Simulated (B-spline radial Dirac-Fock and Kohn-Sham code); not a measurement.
Atomic At. Level of theory: Dirac partial waves in the static Dirac–Fock field with Furness–McCarthy exchange, no polarisation or absorption; calculated with a B-spline radial atomic code.

A figure with this caption is to be made: «Integrated elastic and transport cross sections for electrons against energy.» What will it show?

The elastic and first transport cross sections are 28.9 and 11.9 bohr² at 101 eV, 8.18 and 1.28 bohr² at 2.12 keV and 0.707 and 0.00298 bohr² at 157 keV. Their ratio rises overall from 2.4 to 240 as the scattering turns forward. The model is rough under about 200 eV.

The computed plot:

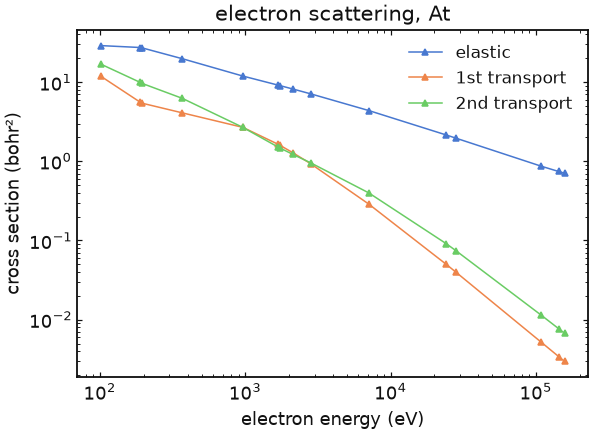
